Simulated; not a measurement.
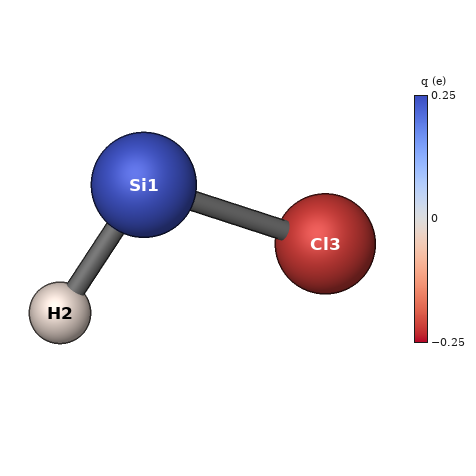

Atoms are coloured by their Mulliken charges. The geometry was computed by an optimisation with PBE0-D4/def2-TZVP. Level of theory: RKS PBE0-D4/def2-TZVP.

List the Mulliken charges.

```csv
atom,value (e)
Si1,0.24
H2,−0.02
Cl3,−0.22
```

Mulliken values depend strongly on the basis set and can even reverse the polarity of a bond.

The PBE0-D4/def2-TZVP vibrational analysis behind this (3 atoms in its input) took 1.6 s on 4 threads of AMD EPYC 9R45. The host was shared, and the program was a development build.
